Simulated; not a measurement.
# BCl2GeH5Si: vertical energies of changing the electron count

What does it cost to change the electron count of BCl2GeH5Si? Wanted for BCl2GeH5Si: vertical energies of changing the electron count.

Program: an electronic-structure code, driven from Python. Level of theory: PBE0/def2-SVPD. These are calculated values, not measurements.

**1. The system**

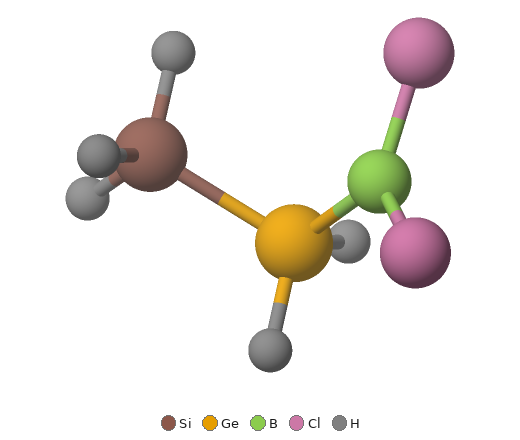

The structure that the script starts from, seen from a chosen angle (silicon brown, germanium amber, boron green, chlorine pink, hydrogen grey).

The script holds or builds the structure itself.

**2. The code**

ip_bcl2geh5si.py

```python
"""Removing and adding an electron on BCl2GeH5Si at fixed geometry."""

import dft as az
from ase import Atoms

BASIS_SET = "def2-SVPD"
XC = "pbe0"


def energy_of(molecule, charge=0, unpaired=0):
    calc = (
        molecule.calculation()
        .basis(gaussian=BASIS_SET)
        .functional(XC)
    )
    if charge:
        calc = calc.charge(charge)
    if unpaired:
        calc = calc.spin("collinear", total=unpaired)
    report = calc.run().report
    if report["published_state_doubts"]:
        print("  doubts:", report["published_state_doubts"])
    return report["free_energy_ev"]

atoms = Atoms(["Si", "Ge", "B", "Cl", "Cl", "H", "H", "H", "H", "H"], positions=[
    [-1.6893, -0.2032, 0.1492],
    [0.4496, -0.4239, -0.7012],
    [1.7231, 0.6433, 0.4421],
    [1.4789, 2.4586, 0.6414],
    [3.1052, -0.204, 1.3175],
    [-1.7196, -0.712, 1.5283],
    [-2.6287, -0.971, -0.6815],
    [-2.0703, 1.217, 0.1423],
    [0.4875, 0.1126, -2.1547],
    [0.8637, -1.9173, -0.6835],
])
bcl2geh5si = az.Crystal.molecule_from_ase(atoms)

# delta-SCF style differences, no relaxation
parent = energy_of(bcl2geh5si, 0, 0)
cation = energy_of(bcl2geh5si, 1, 1)
print(f"E(N)   = {parent:.5f} eV")
print(f"E(N-1) = {cation:.5f} eV  (1 unpaired)")
print(f"vertical ionisation energy {cation - parent:.3f} eV")
anion = energy_of(bcl2geh5si, -1, 1)
print(f"E(N+1) = {anion:.5f} eV  (1 unpaired)")
print(f"vertical electron affinity {parent - anion:.3f} eV" + ("" if anion < parent else " (unbound in this basis)"))
print(f"fundamental gap IP - EA = {cation + anion - 2 * parent:.3f} eV")
```

**3. Launch**

On the command line:

```console
python ip_bcl2geh5si.py
```

Log:

```text
E(N)   = -90163.55664 eV
E(N-1) = -90153.53532 eV  (1 unpaired)
vertical ionisation energy 10.021 eV
E(N+1) = -90164.50443 eV  (1 unpaired)
vertical electron affinity 0.948 eV
fundamental gap IP - EA = 9.074 eV
```

Run time: 60 s. Hardware: 1 thread of Arm Neoverse V2, shared host; peak memory 0.8 GiB.

**4. Run by run**

The 3 runs, in the order started:

```tsv
run	system	unpaired or total moment	energy (eV)	<S²>	SCF cycles	CPU time (s)
1	BCl2GeH5Si	not set	-90163.5566	0.00	14	8.1
2	BCl2GeH5Si, charge +1	1	-90153.5353	0.76	37	32
3	BCl2GeH5Si, charge -1	1	-90164.5044	0.76	19	19
```

Totals carry meaning only in balanced differences at one level of theory.

**5. Summary of results**

| quantity | value |
| --- | --- |
| vertical ionisation energy | 10.021 eV |
| vertical electron affinity | 0.948 eV |
| runs compared | 3 |

What this shows: The ionisation energy is a difference of two total energies at the neutral geometry. The anion lies below the neutral molecule at this geometry. At this unrelaxed geometry removing an electron costs 10.02 eV and adding one releases 0.95 eV. The geometry is a force-field or estimated start, not a minimum of this method, and the basis set is short of its limit. All parts are taken at fixed geometry, without zero-point energy. At an unrelaxed start these energies can be a whole eV from those at the minimum, and a small affinity can change sign.
